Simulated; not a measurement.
System: SrMn₂SnS₄, space group I-42m (No. 121), 8 atoms in the cell.

Space group I-42m (No. 121). a = 6.781 Å, b = 6.781 Å, c = 8.063 Å, α = 90.00°, β = 90.00°, γ = 90.00°
```
atom  site  symmetry       x       y       z
  Sn    2a      -42m  0.0000  0.0000  0.0000
  Sr    2b      -42m  0.0000  0.0000  0.5000
  Mn    4d      -4..  0.5000  0.0000  0.2500
   S    8i       ..m  0.2066  0.2066  0.8287
```

Method: DFT with PBE, PAW plane waves, spin-orbit coupling, 4×4×4 k mesh.

What does the calculation give for the electronic structure?

It is a metal. The density of states at the Fermi level is about 3.9 per eV and cell (mean within 0.25 eV), or 0.49 per atom. By projected weight, the states within 0.3 eV of the Fermi level are Mn 3d (65 %) and S 3p (15 %). Over the range shown, the centre of the Mn 3d weight lies 1.3 eV below the Fermi level, and about 55 % of the shell is filled.

The run is magnetic, with a net spin moment of 8.2 μB a cell, so time reversal doesn't pair the spinor levels. The structure was built from a prototype or by substitution, so it need not be a known phase. The atoms aren't at rest in this cell (largest force 1.3 eV/Å), so the relaxed material can differ.

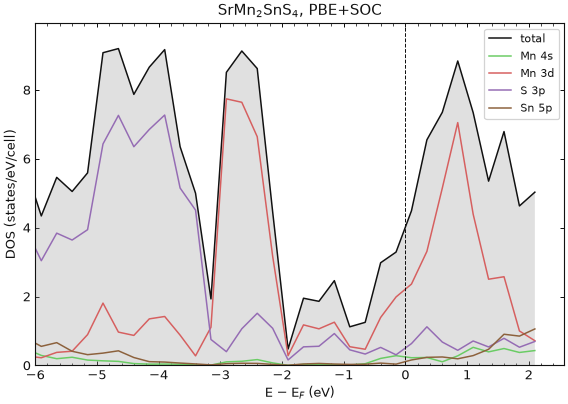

Density of states. Energies are counted from the Fermi level. The partial curves are projected on Löwdin-orthogonalised atomic shells.

Time and hardware: the run behind this (8 atoms in its input) needed 1.8 min (wall time) on 4 threads (processor not recorded). The program was a development build.
